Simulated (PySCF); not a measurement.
**C3H10Si2: one change and its effect**

System: C3H10Si2.
Method of the first run: TDDFT HF/def2-SVPD, vertical, gas phase, core orbitals frozen in the response (PySCF 2.14.0).

The geometry comes from this level: PBE0-D3(BJ)/def2-SVP. Text and figures count atoms from 1; the logs count them from 0 in places.

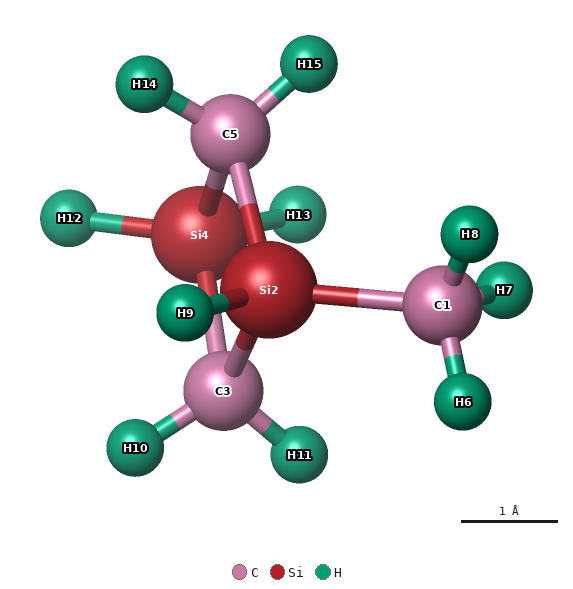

The input geometry (ball-and-stick view, seen at a tilt; atoms are numbered from 1 in the order of the input). Bond lengths as drawn: C–H 1.10 Å, C–Si 1.88 to 1.91 Å and H–Si 1.50 Å.

## The input, the first run
```
{"job": {"kind": "uv", "xc": "HF", "basis": "def2-SVPD", "ip": true}, "charge": 0, "multiplicity": 1}
C      1.962305    -0.209560    -0.881519
Si     0.689877    -0.318592     0.492801
C     -0.898786    -1.240008    -0.028454
Si    -1.819959     0.421491     0.098537
C     -0.273069     1.305582     0.769718
H      2.390192    -1.200122    -1.099538
H      1.496722     0.170976    -1.804444
H      2.786811     0.467987    -0.610129
H      1.317612    -0.861739     1.740510
H     -1.243792    -2.002123     0.687328
H     -0.872205    -1.697407    -1.029399
H     -2.987414     0.416292     1.035477
H     -2.274029     0.947638    -1.227264
H     -0.356821     1.604217     1.826477
H      0.075435     2.176830     0.194503
```

The first line tells a small driver script what to run in PySCF; the rest is the geometry in Å.

Launched with:
```bash
OMP_NUM_THREADS=1 python <driver script> task.json out
```

Hardware: 1 CPU thread, shared host.

## Output (the first run)
```
final grid: 111200 points
cycle   1  E = -696.9868329402  dE =  4.537e-01  |g| = 3.502e-01  |ddm| = 4.281e+00
cycle   2  E = -697.0383545051  dE = -5.152e-02  |g| = 8.943e-02  |ddm| = 7.709e-01
cycle   3  E = -697.0426976201  dE = -4.343e-03  |g| = 2.388e-02  |ddm| = 3.431e-01
cycle   4  E = -697.0428905254  dE = -1.929e-04  |g| = 4.564e-03  |ddm| = 5.766e-02
cycle   5  E = -697.0429020207  dE = -1.150e-05  |g| = 1.367e-03  |ddm| = 1.623e-02
cycle   6  E = -697.0429029817  dE = -9.610e-07  |g| = 3.613e-04  |ddm| = 3.846e-03
cycle   7  E = -697.0429030767  dE = -9.503e-08  |g| = 7.826e-05  |ddm| = 1.073e-03
cycle   8  E = -697.0429030813  dE = -4.597e-09  |g| = 1.531e-05  |ddm| = 2.651e-04
cycle   9  E = -697.0429030814  dE = -1.319e-10  |g| = 5.119e-06  |ddm| = 5.451e-05
converged SCF energy = -697.0429030814

Static polarisability (au): isotropic 81.872, principal 74.656 76.591 94.368

Singlet excitations
state   eV       nm        f      main configurations
  1   7.6301    162.5   0.00145   H->L+1 0.73
  2   7.9020    156.9   0.00178   H->L+5 0.29, H->L+4 0.18, H->L+6 0.16
  3   8.1507    152.1   0.00641   H->L 0.56, H->L+4 0.17, H->L+3 0.08
  4   8.4009    147.6   0.00066   H-1->L+5 0.32, H-1->L+4 0.21, H-1->L+6 0.19
  5   8.8106    140.7   0.41020   H-1->L+1 0.44, H->L+5 0.16, H->L+3 0.11
  6   8.8316    140.4   0.00187   H-1->L 0.52, H-1->L+4 0.13, H-1->L+3 0.08
  7   8.8641    139.9   0.00730   H->L+2 0.59, H->L+4 0.09
  8   9.0937    136.3   0.00010   H-2->L+5 0.29, H-2->L+6 0.17, H-2->L+4 0.16
  9   9.2649    133.8   0.06289   H->L+3 0.46, H-2->L+1 0.10, H-1->L+1 0.09
 10   9.4309    131.5   0.02178   H-2->L+1 0.37, H-3->L+1 0.10

Triplet excitations (Tamm-Dancoff, eV): 7.2016 7.3987 7.6651 7.8017
Vertical ionisation energy (delta-SCF) = 9.2154 eV
```

For the second run the input was changed thus:
```diff
-"xc": "HF"
+"xc": "PBE"
```

How does the second run compare with the first run?

The total energies belong to different methods, so their difference says nothing on which is more stable or more accurate. The HOMO goes from −10.28 to −6.30 eV. The LUMO goes from 2.53 to −0.47 eV. The dipole moment goes from 0.65 to 0.75 D. The lowest excitation goes from 7.63 to 5.84 eV. The strongest computed line goes from 8.81 to 6.89 eV (the strongest in each run, whichever transition that is). The method changes from HF to PBE. Exact exchange removes part of the self-interaction error of semilocal functionals, which pushes filled and empty levels apart. The SCF takes 13 iterations against 9.

## Output (the second run)
```
coarse grid: 12712 points
cycle   1  E = -698.3294372594  dE =  1.256e-01  |g| = 7.322e-01  |ddm| = 4.710e+00
cycle   2  E = -698.0353168103  dE =  2.941e-01  |g| = 1.213e+00  |ddm| = 2.193e+00
cycle   3  E = -698.4708788543  dE = -4.356e-01  |g| = 1.158e-01  |ddm| = 1.527e+00
cycle   4  E = -698.4749470276  dE = -4.068e-03  |g| = 4.878e-02  |ddm| = 2.751e-01
cycle   5  E = -698.4755655244  dE = -6.185e-04  |g| = 1.381e-02  |ddm| = 6.682e-02
cycle   6  E = -698.4756216003  dE = -5.608e-05  |g| = 3.776e-03  |ddm| = 2.294e-02
cycle   7  E = -698.4756263478  dE = -4.747e-06  |g| = 3.715e-04  |ddm| = 7.796e-03
final grid: 111200 points
cycle   8  E = -698.5952473151  dE = -1.243e-05  |g| = 1.190e-02  |ddm| = 9.123e-02
cycle   9  E = -698.5951694821  dE =  7.783e-05  |g| = 2.048e-02  |ddm| = 3.315e-02
cycle  10  E = -698.5952851092  dE = -1.156e-04  |g| = 1.170e-03  |ddm| = 2.246e-02
cycle  11  E = -698.5952855334  dE = -4.242e-07  |g| = 2.325e-04  |ddm| = 1.928e-03
cycle  12  E = -698.5952855492  dE = -1.575e-08  |g| = 5.270e-05  |ddm| = 3.893e-04
cycle  13  E = -698.5952855500  dE = -8.176e-10  |g| = 1.664e-05  |ddm| = 1.094e-04
converged SCF energy = -698.5952855500

Static polarisability (au): isotropic 91.514, principal 82.077 84.497 107.969

Singlet excitations
state   eV       nm        f      main configurations
  1   5.8420    212.2   0.00075   H->L 1.00
  2   6.0608    204.6   0.00231   H->L+1 0.97
  3   6.2839    197.3   0.00086   H->L+2 0.97
  4   6.6556    186.3   0.01251   H->L+3 0.93
  5   6.7773    182.9   0.00021   H-1->L+1 0.98
  6   6.8876    180.0   0.09303   H-1->L 0.68, H-2->L 0.19
  7   7.0186    176.7   0.00070   H->L+4 0.60, H-2->L 0.26
  8   7.0236    176.5   0.00714   H-1->L+2 0.83
  9   7.0346    176.2   0.00142   H-3->L 0.64, H-2->L+1 0.19, H-1->L+2 0.10
 10   7.0621    175.6   0.09253   H-2->L 0.51, H->L+4 0.19, H-1->L 0.18

Triplet excitations (Tamm-Dancoff, eV): 5.6623 5.8167 6.0647 6.3166
Vertical ionisation energy (delta-SCF) = 8.9559 eV
```

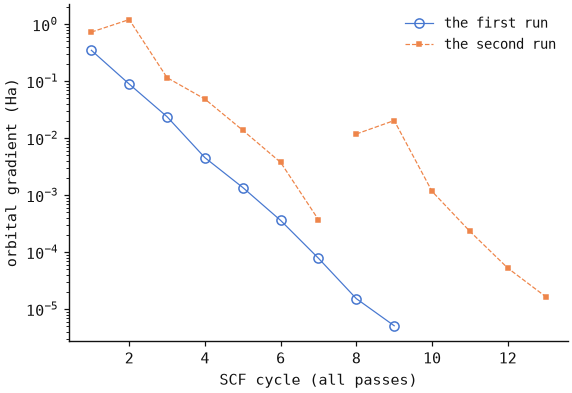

Convergence of the two runs: orbital gradient against the SCF cycle. A break in a curve parts two SCF passes (coarse and final grid). The first run takes 9 cycles in all, and the second run takes 13.

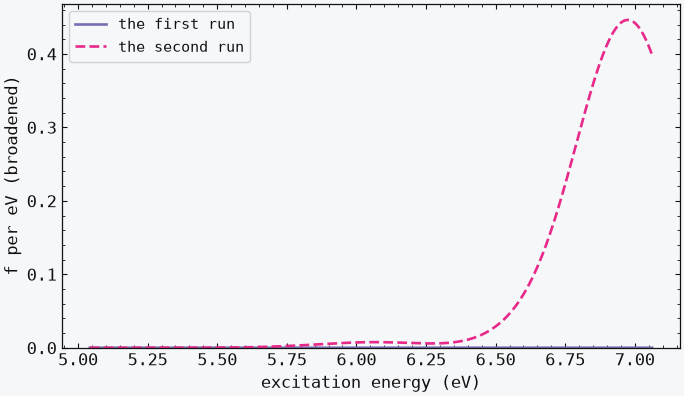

Absorption of the two runs from their computed states, each broadened by a Gaussian of 0.35 eV full width; the range ends where the shorter list of states ends.

## The two runs side by side

```csv
quantity,the first run,the second run
outcome,converged,converged
total energy (hartree),−697.042903,−698.595286
HOMO (eV),−10.28,−6.30
LUMO (eV),2.53,−0.47
dipole moment (D),0.65,0.75
lowest excitation (eV),7.63,5.84
SCF iterations,9,13
strongest computed line (eV),8.81,6.89
basis functions,188,188
wall time (shared host),50 s,3.7 min
```

Hardware for the timed runs behind this: one thread of Arm Neoverse N1. The machines were shared with other jobs.
